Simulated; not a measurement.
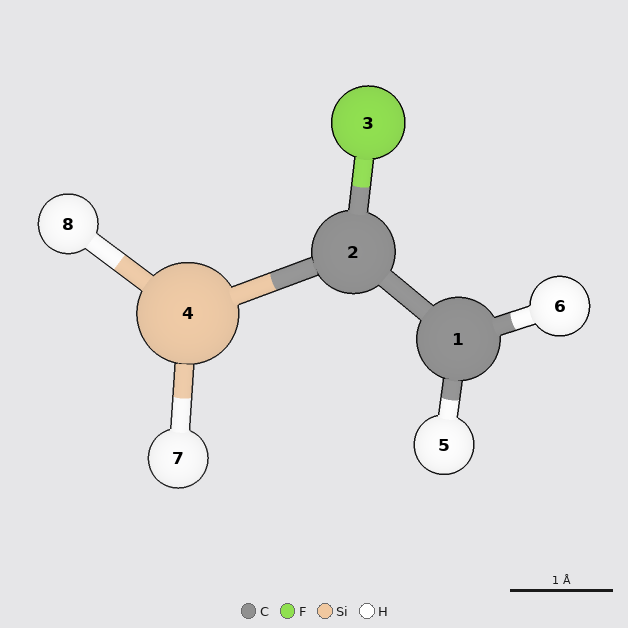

Orthographic view with a scale bar. The species has charge +1 and is a spin singlet. The computed structure is the end point of a PBE0-D4/def2-TZVP optimisation. No frequency run is at hand to confirm it as a minimum.

Give an XYZ file in the frame of the picture: x to the right, y up, z towards the viewer, origin at the mean of the atomic positions.

```xyz
8
C2H4FSi
C    1.29  -0.31   0.20
C    0.26   0.55   0.18
F    0.40   1.82   0.51
Si  -1.37  -0.06  -0.30
H    1.15  -1.35  -0.07
H    2.29   0.01   0.49
H   -1.47  -1.48  -0.66
H   -2.55   0.82  -0.35
```

The PBE0-D4/def2-TZVP run behind this (8 atoms in its input) took 24 s on 2 threads of Arm Neoverse V2. The host was shared with other jobs. The program was a development build.
